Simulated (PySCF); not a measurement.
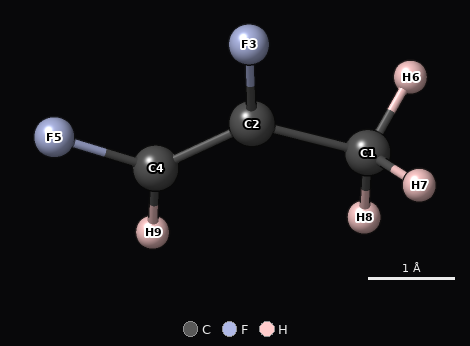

*The structure as given in the input (ball-and-stick view, seen at a tilt; atoms are numbered from 1 in the order of the input).*

Run report: C$_{3}$H$_{4}$F$_{2}$, property calculation

C$_{3}$H$_{4}$F$_{2}$, computed with HF/cc-pVDZ, RHF (PySCF 2.14.0).

The geometry comes from this level: PBE0-D4/def2-TZVP.

Input file (calc.py)
```python
import numpy
from pyscf import gto, scf, lo

molecule = gto.M(
    atom='''
C    0.766000  -0.538500   0.678800
C    0.118800   0.302000  -0.350000
F    0.973700   0.962100  -1.142100
C   -1.184900   0.440400  -0.533100
F   -1.690600   1.221500  -1.488200
H    1.405700  -1.291600   0.210700
H    1.392600   0.072900   1.333800
H    0.016700  -1.045800   1.286400
H   -1.924000  -0.065400   0.072700
''',
    max_memory=40,
    basis='cc-pvdz',
    verbose=3,
)

mf = scf.RHF(molecule)
mf.max_cycle = 60
mf.conv_tol = 1e-08
mf.direct_scf_tol = 1e-13
mf.kernel()

e_final = mf.e_tot
print('E(%s) = %.9f' % ('HF', e_final))
dip = mf.dip_moment()
pop, q = mf.mulliken_pop()
quad = mf.quad_moment()
occ = mf.mo_coeff[:, mf.mo_occ > 0]
iaos = lo.vec_lowdin(lo.iao.iao(molecule, occ), mf.get_ovlp())
c = iaos.T @ mf.get_ovlp() @ occ
pop_iao, q_iao = scf.hf.mulliken_pop(lo.iao.reference_mol(molecule), (c * mf.mo_occ[mf.mo_occ > 0]) @ c.T, numpy.eye(c.shape[0]), verbose=0)
print('IAO charges', numpy.round(q_iao, 4))
```

Command:
```bash
OMP_NUM_THREADS=1 python calc.py
```

What the program printed
```
converged SCF energy = -314.787640892921
E(HF) = -314.787640893
Dipole moment(X, Y, Z, Debye): -0.00888, -2.00332,  2.43395
 ** Mulliken pop  **
pop of  0 C 1s            2.00491
pop of  0 C 2s            0.64555
pop of  0 C 3s            0.33846
pop of  0 C 2px           0.69137
pop of  0 C 2py           0.68670
pop of  0 C 2pz           0.68390
pop of  0 C 3px           0.30763
pop of  0 C 3py           0.30158
pop of  0 C 3pz           0.28301
pop of  0 C 3dxy          0.01661
pop of  0 C 3dyz          0.01678
pop of  0 C 3dz^2         0.00632
pop of  0 C 3dxz          0.01661
pop of  0 C 3dx2-y2       0.00385
pop of  1 C 1s            2.00375
pop of  1 C 2s            0.67393
pop of  1 C 3s            0.47902
pop of  1 C 2px           0.70728
pop of  1 C 2py           0.60972
pop of  1 C 2pz           0.61794
pop of  1 C 3px           0.10004
pop of  1 C 3py           0.29018
pop of  1 C 3pz           0.24503
pop of  1 C 3dxy          0.04684
pop of  1 C 3dyz          0.02164
pop of  1 C 3dz^2         0.02533
pop of  1 C 3dxz          0.05099
pop of  1 C 3dx2-y2       0.02801
pop of  2 F 1s            2.00209
pop of  2 F 2s            0.89649
pop of  2 F 3s            1.01185
pop of  2 F 2px           1.08997
pop of  2 F 2py           1.13086
pop of  2 F 2pz           1.10529
pop of  2 F 3px           0.66950
pop of  2 F 3py           0.69137
pop of  2 F 3pz           0.67420
pop of  2 F 3dxy          0.00161
pop of  2 F 3dyz          0.00135
pop of  2 F 3dz^2         0.00088
pop of  2 F 3dxz          0.00206
pop of  2 F 3dx2-y2       0.00084
pop of  3 C 1s            2.00351
pop of  3 C 2s            0.66471
pop of  3 C 3s            0.35892
pop of  3 C 2px           0.75669
pop of  3 C 2py           0.59774
pop of  3 C 2pz           0.58367
pop of  3 C 3px           0.13188
pop of  3 C 3py           0.29679
pop of  3 C 3pz           0.22690
pop of  3 C 3dxy          0.03439
pop of  3 C 3dyz          0.02161
pop of  3 C 3dz^2         0.02537
pop of  3 C 3dxz          0.03961
pop of  3 C 3dx2-y2       0.02181
pop of  4 F 1s            2.00203
pop of  4 F 2s            0.89621
pop of  4 F 3s            1.01008
pop of  4 F 2px           1.16568
pop of  4 F 2py           1.10331
pop of  4 F 2pz           1.05741
pop of  4 F 3px           0.70789
pop of  4 F 3py           0.67531
pop of  4 F 3pz           0.64864
pop of  4 F 3dxy          0.00102
pop of  4 F 3dyz          0.00240
pop of  4 F 3dz^2         0.00135
pop of  4 F 3dxz          0.00141
pop of  4 F 3dx2-y2       0.00071
pop of  5 H 1s            0.74777
pop of  5 H 2s            0.15748
pop of  5 H 2px           0.01089
pop of  5 H 2py           0.01307
pop of  5 H 2pz           0.00764
pop of  6 H 1s            0.74778
pop of  6 H 2s            0.15747
pop of  6 H 2px           0.01066
pop of  6 H 2py           0.00992
pop of  6 H 2pz           0.01101
pop of  7 H 1s            0.75231
pop of  7 H 2s            0.16904
pop of  7 H 2px           0.01218
pop of  7 H 2py           0.00900
pop of  7 H 2pz           0.01049
pop of  8 H 1s            0.75611
pop of  8 H 2s            0.16453
pop of  8 H 2px           0.01254
pop of  8 H 2py           0.01018
pop of  8 H 2pz           0.01154
 ** Mulliken atomic charges  **
charge of    0C =     -0.00328
charge of    1C =      0.10031
charge of    2F =     -0.27838
charge of    3C =      0.23640
charge of    4F =     -0.27345
charge of    5H =      0.06315
charge of    6H =      0.06316
charge of    7H =      0.04699
charge of    8H =      0.04511
Traceless quadrupole moment (Debye*A):

IAO charges [-0.3814  0.3035 -0.3146  0.1235 -0.3088  0.1443  0.1443  0.1398  0.1493]
```

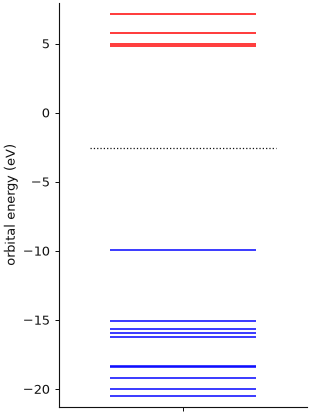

*Orbital energies near the frontier; the dotted line parts filled from empty levels, and levels within 0.02 eV of each other stand side by side.*

Highest filled −9.96 eV, lowest empty 4.83 eV, 14.79 eV apart.

Summary

- outcome: converged
- total energy: −314.787641 hartree
- basis functions: 90
- HOMO: −9.96 eV
- LUMO: 4.83 eV
- dipole moment: 3.15 D
- hardware: 1 thread of Arm Neoverse V1, 24 GiB of memory available, shared host
- wall time: 7.8 s
- peak memory: 0.12 GiB
